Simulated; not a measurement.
Single-point calculation, with input and output: La$_{2}$C

- system: La$_{2}$C (3 atoms in the cell)
- method: DFT, PBEsol, plane waves, PAW

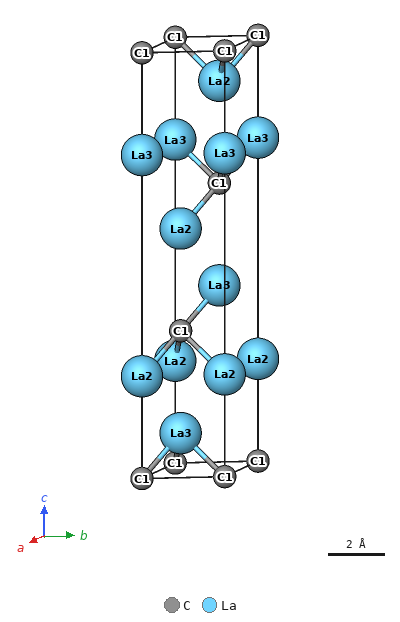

Figure 1. The structure (ball-and-stick view of the cell 3 times as large as that of the calculation, set on its symmetry axes, seen slightly off an axis; atoms are numbered from 1 in the order of the input). An atom can appear more than once, as a periodic image.

Input file:
```yaml
crystal:
  lattice:
    - [1.4893818309, -0.859895001, 5.1845745204]
    - [0.0, 1.719790002, 5.1845745204]
    - [-1.4893818309, -0.859895001, 5.1845745204]
  atoms:
    - { symbol: C, position: [0.0, 0.0, 0.0] }
    - { symbol: La, position: [0.2402612033, 0.2402612033, 0.2402612033] }
    - { symbol: La, position: [0.7597387967, 0.7597387967, 0.7597387967] }
kpoints:
  mp_grid: { grid: [11, 11, 11] }
  band_path:
    path:
      - [0.0, 0.0, 0.0]
      - [0.5, 0.5, 0.5]
      - [0.8149944306, 0.1850055694, 0.5]
      - [0.5, -0.1850055694, 0.1850055694]
      - [0.5, 0.0, 0.0]
      - [0.0, 0.0, 0.0]
      - [0.3425027847, -0.3425027847, 0.0]
      - [0.6574972153, 0.0, 0.3425027847]
      - [0.5, 0.0, 0.5]
    npoints: 14
scf:
  occupations: { method: fermi_dirac, width: 0.05 }
  convergence: { dr2_threshold: 0.0 }
  max_iter: 80
hamiltonian:
  xc: pbesol
  pseudopotentials: { kind: paw }
output:
  forces: true
  stress: true
  eigenvalues: true
  populations: true
```

Run on 1 thread of Intel Xeon @ 2.50GHz (Skylake/Cascade Lake), 32 GiB of memory available, shared host.

Run as:
```bash
dft run input.yaml --threads 1 --pin off --max-ram 3072MiB --backend cpu --events-out ev --progress --plain --runs-dir out
```

The program's output:
```
Error: invalid value for `scf.convergence.dr2_threshold`: must be finite and > 0; got 0 eV
```

What the run reported:

| quantity | value |
| --- | --- |
| outcome | refused by the program |
| space group (tolerance 0.01 Å) | R-3m (166) |

What went wrong:

This input holds a deliberate fault: a threshold that can't be met (`scf.convergence.dr2_threshold`). The program refused the input: “invalid value for `scf.convergence.dr2_threshold`: must be finite and > 0; got 0 eV”

The run behind this (3 atoms in its input) lasted 0.03 s of wall time on one thread of Intel Xeon Platinum 8259CL (Skylake/Cascade Lake). The machine was shared, so the time is rough. The program was a development build.
